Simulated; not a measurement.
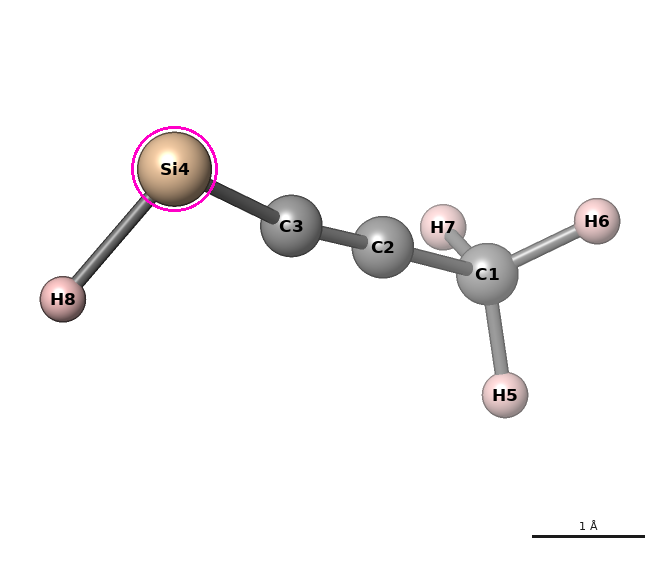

Orthographic view. Depth is shown by fading: the farther an atom, the more it takes the colour of the background. Computed geometry: PBE-D4/def2-SVP optimisation. No frequency run is at hand to confirm it as a minimum.

Q: Name the neighbours of the circled atom.

A: The circled atom is Si4; it is bonded to C3, H8.

Q: Of C2 and C3, which is nearer the viewer?

A: C3; the bond to C2 points away from the viewer, so it looks shorter than its 1.24 Å.

Q: Which two atoms are farthest apart in space?

A: H6 and H8, 5.72 Å.

Q: What is the shortest path along bonds from the circled atom to C1?

A: Si4–C3–C2–C1, 3 bonds; through space the two are 4.51 Å apart.

Cost: the run behind this (8 atoms in its input) took 12 s of wall time on 2 threads of Arm Neoverse V1. The host was shared, and the program was a development build.
